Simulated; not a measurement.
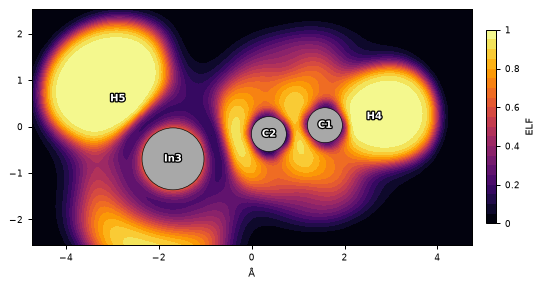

C2H2In (SMILES C#[C][InH]) (doublet). ELF on the molecular plane. Grey discs cover the atomic cores.

Core potentials replace the inner electrons of In.

Level of theory: UKS PBE0-D4/def2-SVP.

```yaml
atoms:
  - { symbol: C, position_ang: [-1.5527, -0.2136, -0.1805] }
  - { symbol: C, position_ang: [-0.3681, 0.0872, -0.1367] }
  - { symbol: In, position_ang: [1.6511, 0.7726, -0.1818] }
  - { symbol: H, position_ang: [-2.5916, -0.4944, -0.2072] }
  - { symbol: H, position_ang: [2.8613, -0.1518, 0.7062] }
```

**What does the map show?**

The plane passes through C, In and H nuclei.
C–C (1.22 Å): the ELF peaks at about 0.85 between the atoms: a short, multiple covalent bond.
C–In (2.13 Å): the ELF peaks at about 0.90 in the valence shell of C, 0.7 Å from its nucleus, and drops to about 0.15 between the two atoms.
C–H (1.08 Å): the ELF climbs to about 1 towards the hydrogen, as it does in any bond to H; an ordinary covalent bond to hydrogen.
In–H (1.76 Å): the ELF climbs to about 1 towards the hydrogen.

Cost: the PBE0-D4/def2-SVP relaxation behind this (5 atoms in its input) took 27 s (wall time) on one thread of Arm Neoverse V1, with a peak memory of 0.16 GiB. Command: `dft run input.yaml --threads 1 --pin off --max-ram 2048MiB --backend cpu --events-out ev --progress --plain --runs-dir out`. The host was shared, and the program was a development build.
